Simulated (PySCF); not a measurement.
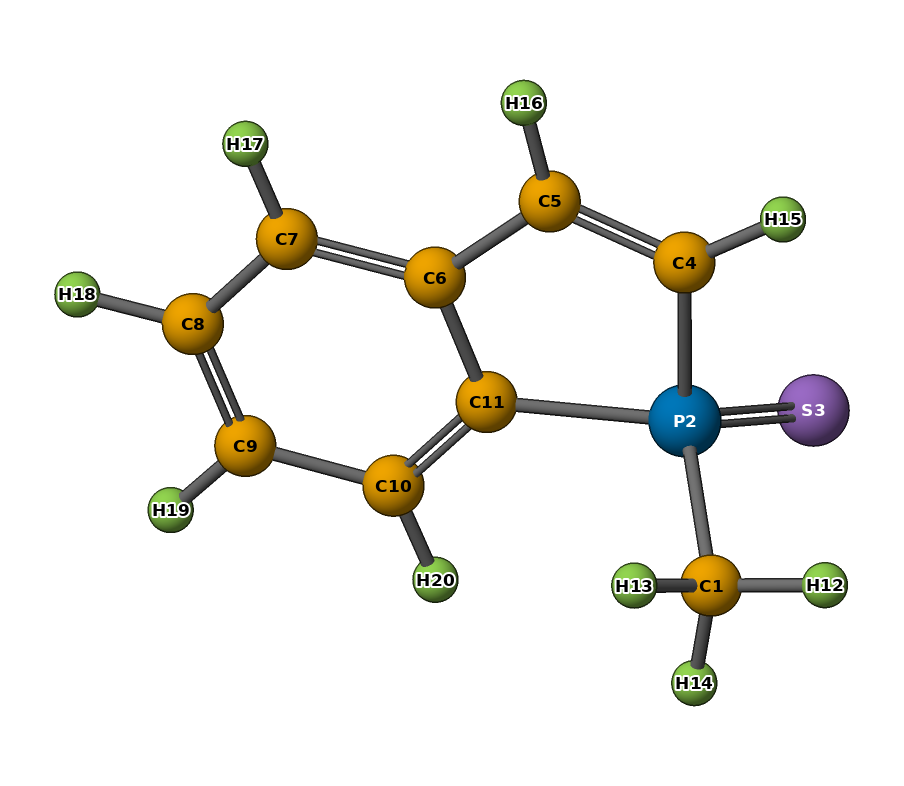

The questions are on isotropic NMR shieldings of the C atoms. Computed geometry: GFN2-xTB optimisation. No frequency run is at hand to confirm it as a minimum. Properties computed with GIAO PBE0/pcSseg-1 NMR shielding, non-relativistic, gas phase (PySCF 2.14.0).

Give the isotropic NMR shieldings of the C atoms atom by atom.

| atom | σ (ppm) |
| --- | --- |
| C1 | 161.3 |
| C4 | 45.5 |
| C5 | 39.1 |
| C6 | 40.0 |
| C7 | 57.0 |
| C8 | 50.2 |
| C9 | 52.6 |
| C10 | 52.8 |
| C11 | 41.1 |

The geometry is semi-empirical. Around P such bond lengths and angles can be off by a tenth of an ångström or more and by several degrees, and values that hang on the shape move with them.

Timing: the PBE0/pcSseg-1 NMR shielding run behind this (20 atoms in its input) needed 79 s on one thread of Arm Neoverse V1, with a peak memory of 1.1 GiB. The host was shared with other jobs.
